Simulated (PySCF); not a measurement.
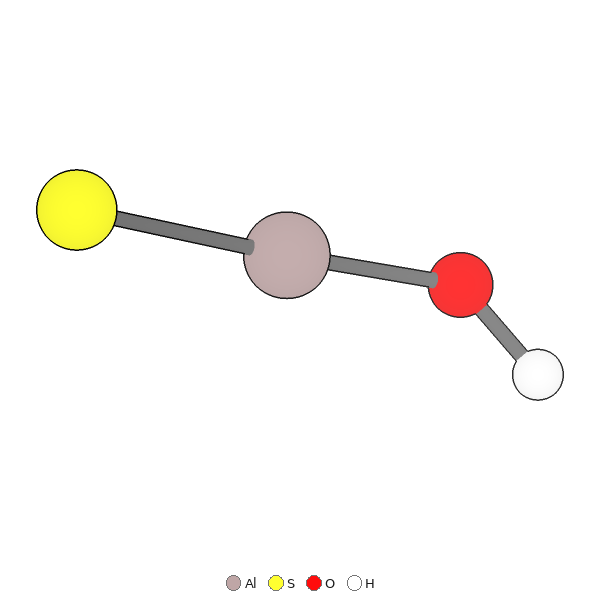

Source: calculation with PySCF.

The picture shows a molecular structure as a ball-and-stick model.

Identify the structure.

It has 4 atoms: 1 aluminium, 1 hydrogen, 1 oxygen and 1 sulfur (AlHOS). All atoms lie on one plane. Coordination: 1 Al linear; 1 O bent.

Timing: a run of the PBE0-D4/def2-TZVP relaxation behind this (4 atoms in its input) took 26 s of wall time on 4 threads of Arm Neoverse V2. The host was shared with other jobs.
